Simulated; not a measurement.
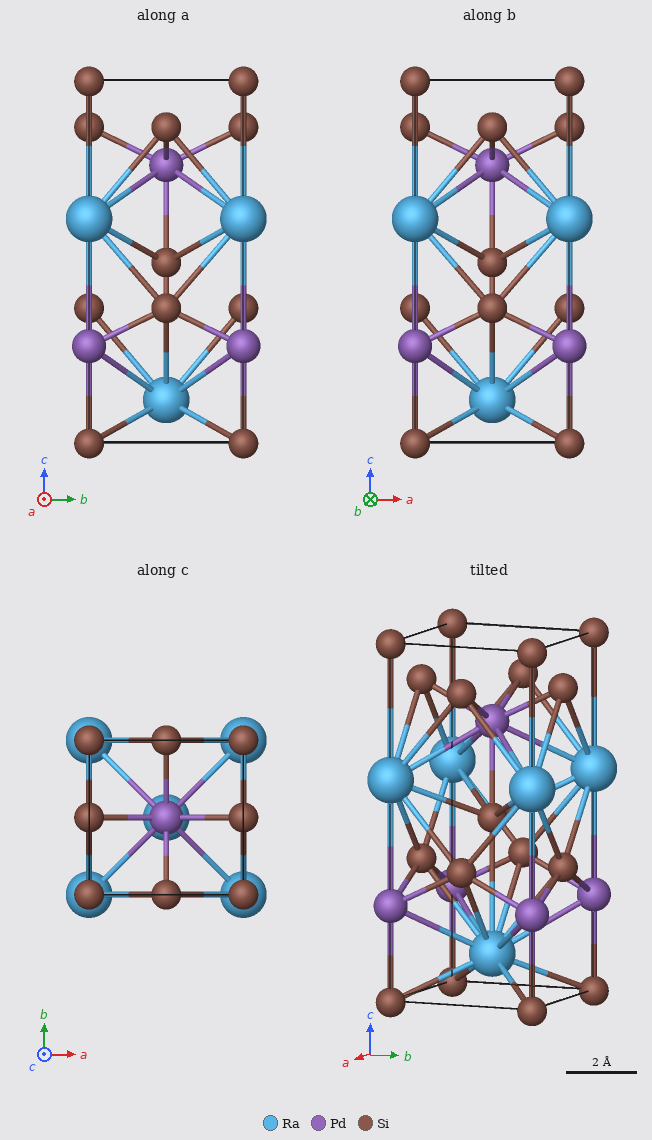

We look at a ball-and-stick model of the crystal along the a axis, along the b axis, along the c axis and slightly off an axis. One conventional unit cell is framed, with atoms on its boundary repeated.

Lattice parameters: a = 4.472 Å, b = 4.472 Å, c = 10.490 Å, α = 90.00°, β = 90.00°, γ = 90.00°. Put a along x and b in the xy plane.

Put the structure into a POSCAR file, with free fractional coordinates to two decimals.

```
Ra Pd Si
1.0
     4.472    0.000    0.000
     0.000    4.472    0.000
     0.000    0.000   10.490
Ra Pd Si
2 2 6
Direct
  0.50 0.50 0.12
  0.00 0.00 0.62
  0.00 0.00 0.27
  0.50 0.50 0.77
  0.50 0.50 0.50
  0.50 0.00 0.37
  0.00 0.50 0.37
  0.00 0.00 0.00
  0.00 0.50 0.87
  0.50 0.00 0.87
```

The initial geometry was a structure type filled with these elements by a generator (whether the compound takes this form wasn't checked). It was relaxed at fixed volume with DFT PBE, scalar-relativistic, plane waves, PAW.

Run time: the PBE fixed-volume relaxation behind this (5 atoms in its input) took 27 s (wall time) on 8 threads of Arm Neoverse N1, with a peak memory of 1 GiB. The host was shared, and the program was a development build.
